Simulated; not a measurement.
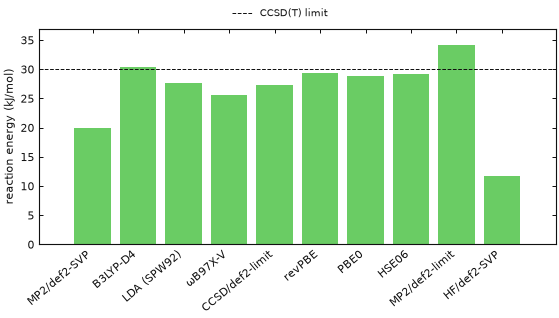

Electronic reaction energy of C₂H₇ClGeS (C[S][GeH]([CH3])[Cl]) + NH₃ (N) → CH₆ClGeN ([CH3][GeH]([NH2])[Cl]) + CH₄S (CS) (SMILES in brackets) at several levels (functionals in def2-TZVPP unless a basis is named), isolated molecules at PBE0-D4 triple-zeta geometries, minima by their frequencies, no zero-point or thermal terms. The line is frozen-core CCSD(T) at the basis limit (MP2 extrapolated from triple and quadruple zeta, plus CCSD(T) less MP2 in a smaller set). No dispersion term is added to revPBE, PBE0 and HSE06. The distance of MP2/def2-SVP and HF/def2-SVP to the limit includes basis error.

Question: What range do the values span, the line included?

Answer: From 11.7 kJ/mol (HF/def2-SVP) to 34.2 kJ/mol (MP2/def2-limit).

Question: Give the values.

Answer:
```tsv
level	kJ/mol	less CCSD(T) limit
MP2/def2-SVP	20.0	−10.0
B3LYP-D4	30.5	0.5
LDA (SPW92)	27.6	−2.3
ωB97X-V	25.5	−4.5
CCSD/def2-limit	27.3	−2.7
revPBE	29.4	−0.6
PBE0	28.9	−1.1
HSE06	29.1	−0.9
MP2/def2-limit	34.2	4.2
HF/def2-SVP	11.7	−18.3
CCSD(T) limit	30.0	0.0
```

Known limits of this run: no scalar relativity up to krypton; outer-core shells are correlated without core-valence functions, which makes the correlated values less sure; one conformer of each flexible molecule.
